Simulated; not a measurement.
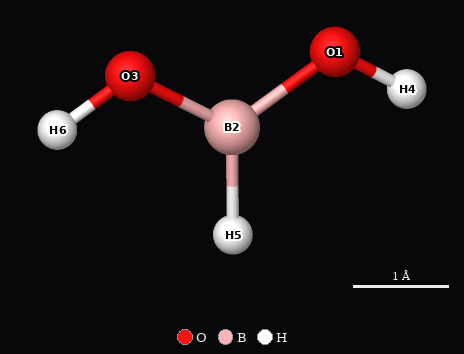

Fig. 1: The structure (ball-and-stick view, seen at a tilt; atoms are numbered from 1 in the order of the input).

**BH₃O₂: single-point calculation**

BH₃O₂, computed with MP2/aug-cc-pVDZ, RHF.

The input
```yaml
crystal:
  periodic: [false, false, false]
  atoms:
    - {symbol: O, position_ang: [-2.374630, -1.576850, -0.668270]}
    - {symbol: B, position_ang: [-1.227480, -1.017160, -0.228180]}
    - {symbol: O, position_ang: [-0.800110, -1.386090, 0.986600]}
    - {symbol: H, position_ang: [-2.666270, -1.313350, -1.537840]}
    - {symbol: H, position_ang: [-0.631500, -0.226090, -0.896440]}
    - {symbol: H, position_ang: [0.016980, -0.987410, 1.292000]}
basis:
  gaussian:
    orbitals: aug-cc-pVDZ
    ghost_atoms: [{symbol: N, position_ang: [2.299480, 2.043800, -0.157290]}, {symbol: C, position_ang: [1.816900, 1.231800, 0.562680]}, {symbol: O, position_ang: [1.543800, 0.348350, 1.257190]}, {symbol: H, position_ang: [2.022820, 2.883010, -0.610440]}]
correlation: {method: mp2, frozen_orbitals: {B: 1, H: 0, O: 1}}
total_charge: 0
```

Machine: 1 thread of Intel Xeon @ 2.70GHz, 189 GiB of memory available, shared host.

Launch command:
```bash
dft run run.yaml --threads 1 --pin off --max-ram 2610MiB --events-out events.jsonl --progress --plain --runs-dir runs
```

What the program printed
```
Functional definition: HF
  name "HF"
  exchange = exact_x
  correlation = 0
1385 factors; integrals over basis functions are off by at most 7.0e-4 eV
mean field evaluation 1: about -4793.1432 eV, gradient 4.6e1 eV
mean field evaluation 2: about -4793.1433 eV, gradient 4.6e1 eV
mean field evaluation 4: about -4797.0063 eV, gradient 2.7e0 eV
mean field evaluation 8: about -4797.0333 eV, gradient 1.0e-1 eV
mean field -4797.03334524 eV, -176.2877238916 hartree, gradient 1.2e-6 eV, S^2 0.000000; 0 other end points of the search recorded, 0 dependent functions left out
3 core orbitals not correlated: weight in the atoms' cores, before any rotation towards them, 1.000 or more for the frozen orbitals, at most 0.000 for the correlated occupied ones
reference -4797.03334524 eV, -176.2877238916 hartree; 9, 9 occupied and 162, 162 virtual orbitals, 1385 factors
second order -13.27223215 eV of doubles, -0.00000000 eV of singles
Total energy: -4810.30557739 eV, -176.7754694268 hartree
```

Summary

| quantity | value |
| --- | --- |
| outcome | converged |
| total energy | −176.775469 hartree |
| SCF energy | −176.287724 hartree |
| MP2 energy | −176.775469 hartree |
| correlation energy | −0.487746 hartree |
| basis functions | 174 |
| SCF solution under orbital rotations | stable |
| wall time | 6 s |
| peak memory | 0.34 GiB |
